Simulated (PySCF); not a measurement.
**HNO2 (nitrous acid): CISD/STO-6G**

Aim: the vertical singlet–triplet gap of HNO2 (nitrous acid) at CISD/STO-6G, from 2 runs. 

Program for the calculation: PySCF 2.14.0.

4 further runs of the same task are left out: 4 set aside as unsound or not needed.

## 1. The molecule

HNO2: 4 atoms, total charge 0, spin state singlet. SMILES: `O=NO`. The coordinates come from a GFN2-xTB relaxation.

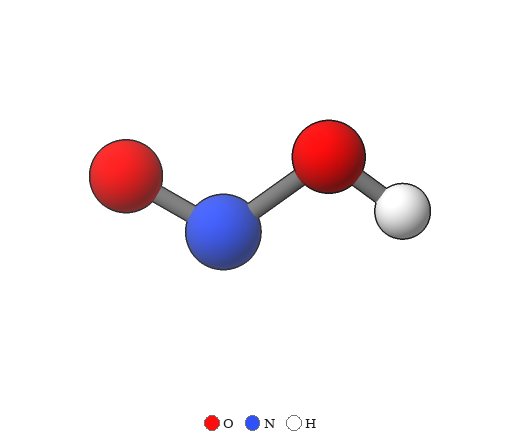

Viewed from a chosen angle; oxygen red, nitrogen blue, hydrogen white.

## 2. The energy at CISD/STO-6G

File run.py:

```python
from pyscf import gto, ci

mol = gto.M(
    atom='''
O        0.424700       0.045690       1.471310
N        0.319310      -0.411420       0.387280
O       -0.357270       0.415910      -0.505360
H       -0.386730      -0.050180      -1.353230
''',
    verbose=3,
    max_memory=1860,
    basis='sto-6g',
)

myscf = mol.RHF()
myscf.conv_tol = 1e-10
myscf.kernel()
if not myscf.converged:
    myscf = myscf.newton().run(myscf.mo_coeff, myscf.mo_occ)

cisd = ci.CISD(myscf, frozen=3)
cisd.kernel()
energy = cisd.e_tot
print('E(%s) = %.9f' % ('CISD', energy))
```

Started as:

```console
$ OMP_NUM_THREADS=1 python run.py
```

The program printed:

```text
converged SCF energy = -203.851773795593
E(RCISD) = -204.0311545065238  E_corr = -0.1793807109305501
E(CISD) = -204.031154507
```

Wall time 0.79 s (1 thread of Intel Xeon Platinum 8488C (Sapphire Rapids), shared host); peak memory 0.12 GiB.

## 3. The triplet

File start.xyz:

```xyz
4
HNO2
O      0.424700     0.045690     1.471310
N      0.319310    -0.411420     0.387280
O     -0.357270     0.415910    -0.505360
H     -0.386730    -0.050180    -1.353230
```

File input.py:

```python
from pyscf import gto, ci

mol = gto.M(
    atom='start.xyz',
    charge=0,
    verbose=3,
    spin=2,
    max_memory=1860,
    basis='sto-6g',
)

hf = mol.UHF()
hf.conv_tol = 1e-10
hf.kernel()
if not hf.converged:
    hf = hf.newton().run(hf.mo_coeff, hf.mo_occ)

cisd = ci.CISD(hf, frozen=3)
cisd.kernel()
etot = cisd.e_tot
print('E = %.10f Eh' % etot)
```

Started as:

```console
$ OMP_NUM_THREADS=1 python input.py
```

The program printed:

```text
WARN: HOMO 0.025091362113806 >= LUMO -0.215070274044487

converged SCF energy = -203.824741990528  <S^2> = 2.0209139  2S+1 = 3.0139104
E(UCISD) = -203.9568164554001  E_corr = -0.1320744648719634
E = -203.9568164554 Eh
```

Run time: 0.83 s. Hardware: 1 thread of Intel Xeon Platinum 8488C (Sapphire Rapids), shared host; peak memory 0.12 GiB.

## 4. Summary of results

At CISD/STO-6G, 3 core orbitals frozen:

```
                                                           quantity          value
                                              singlet: total energy  -204.03115 Eh
                      singlet: dipole moment (Hartree–Fock density)         1.77 D
                       singlet: HOMO energy (Hartree–Fock orbitals)       -9.22 eV
                       singlet: LUMO energy (Hartree–Fock orbitals)        6.07 eV
                     singlet: HOMO–LUMO gap (Hartree–Fock orbitals)       15.29 eV
               singlet: correlation energy (3 core orbitals frozen)     -179.4 mEh
                                              triplet: total energy  -203.95682 Eh
                      triplet: dipole moment (Hartree–Fock density)         1.60 D
triplet: HOMO energy (Hartree–Fock orbitals) (highest over α and β)       -8.12 eV
 triplet: LUMO energy (Hartree–Fock orbitals) (lowest over α and β)        5.95 eV
               triplet: correlation energy (3 core orbitals frozen)     -132.1 mEh
                         triplet: ⟨S²⟩ of the reference determinant          2.021
                   vertical energy of the triplet above the singlet       2.023 eV
```

**Reading.** At this shape the triplet lies 2.02 eV (195 kJ/mol) above the singlet. In a minimal basis such a difference can be off by several eV, whatever the method. Mulliken charges (singlet) of the mean-field density run from -0.25 on O3 to +0.24 on H4. Mulliken charges (triplet) of the mean-field density run from -0.22 on O3 to +0.25 on H4.
